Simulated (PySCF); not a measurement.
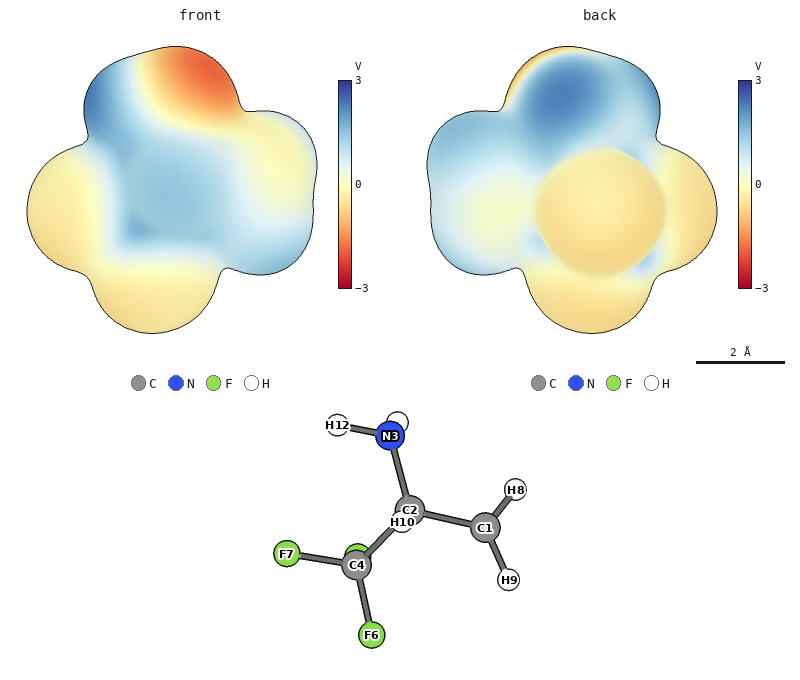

*C3H5F3N (doublet). The electrostatic potential painted on the density surface at 0.004 e/bohr³, seen from the front and from behind; red is negative and blue positive. The bare structure is drawn below in the same view.*

Geometry: GFN2-xTB.

Computed with UKS B3LYP, pcH-1 on C F H N, non-relativistic, mean-field spin-orbit, GIAO (PySCF).

```xyz
12

C    -0.1342    1.4370    0.5365
C     0.2337    0.3074   -0.3326
N     1.5238   -0.2431   -0.0148
C    -0.8880   -0.7791   -0.2492
F    -0.9910   -1.2924    0.9844
F    -2.0936   -0.3117   -0.5881
F    -0.6265   -1.8117   -1.0702
H     0.4429    1.6439    1.4135
H    -1.0213    1.9999    0.3288
H     0.2311    0.6107   -1.3933
H     1.5760   -0.5218    0.9582
H     1.7483   -1.0397   -0.5992
```

Which sites attract a positive test charge, and which a negative one?

A positive charge is drawn to the negative regions and a negative charge to the positive ones. The most negative region (about −1.8 V, or −42 kcal/mol for a unit charge) lies over N3, the most positive (about +2.3 V, or +53 kcal/mol for a unit charge) over H11 and H12. N3 is a likely acceptor of a hydrogen bond.

The PySCF run behind this (12 atoms in its input) took 58 s of wall time on one thread of Arm Neoverse N1, with a peak memory of 0.89 GiB. The host was shared with other jobs, which can slow a run.
